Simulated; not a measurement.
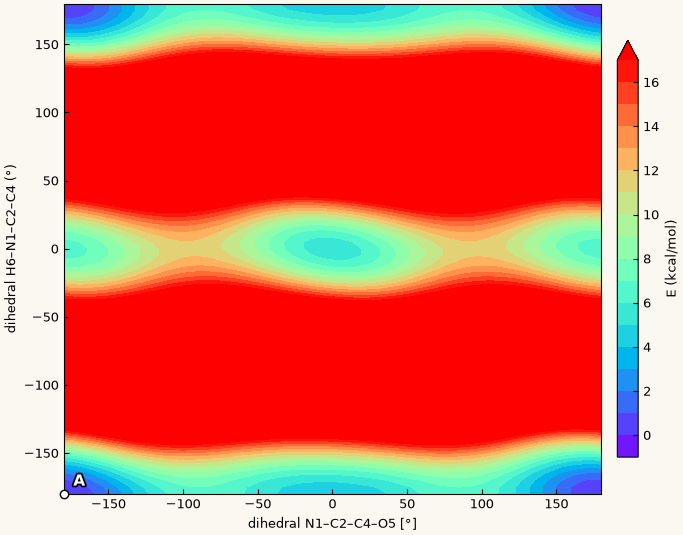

C₂H₂BrNO, SMILES N=C(Br)C=O. 
- The first coordinate is: dihedral N1–C2–C4–O5; the second: dihedral H6–N1–C2–C4.
- Nothing is relaxed (all other coordinates rigid).
- The scan uses a 15 × 15 grid; 113 points were computed and 112 follow by symmetry.
- Points are written as (first, second).
- All energies are given in kcal/mol relative to the relaxed molecule at the same level.
- The dihedral twists a double bond; near 90° a spin-restricted reference is unreliable.
- All numbers below come from RKS r2SCAN0-D4/def2-SVP.

Drawn: filled contours, one colour for all values above the top of the scale, the point A. Between grid points the surface is interpolated.

Question: What is the easiest way out of the well at A, and how high is the barrier?

Answer: The easiest path leads from the well at (−180°, −180°) to the well at about (0°, −180°), about 4.3 kcal/mol higher. Its highest point lies about 6.8 kcal/mol above the bottom of the first well on the interpolated surface, at (−84°, −180°). Seen from the upper well the barrier is about 2.5 kcal/mol. The start is the relaxed structure and all else is held, so a fully relaxed path at this level can only be lower.

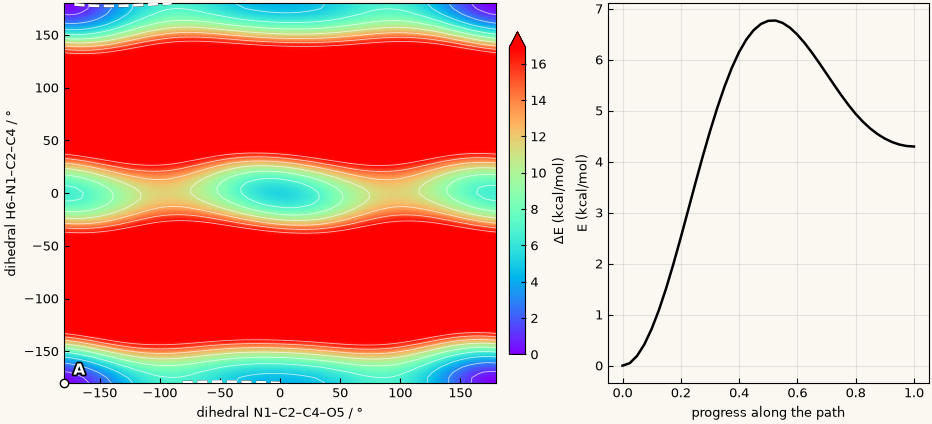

Drawn: a smooth colour map with a few white contour lines, a line along the lowest path, one colour for all values above the top of the scale, the energy along the path at the right. Between grid points the surface is interpolated.

The run behind this (7 atoms in its input) took 16 min of wall time on one thread of Arm Neoverse V1. Launch command: `dft run input.yaml --threads 1 --pin off --max-ram 2560MiB --backend cpu --events-out ev --progress --plain --runs-dir out`. The host was shared, and the program was a development build.
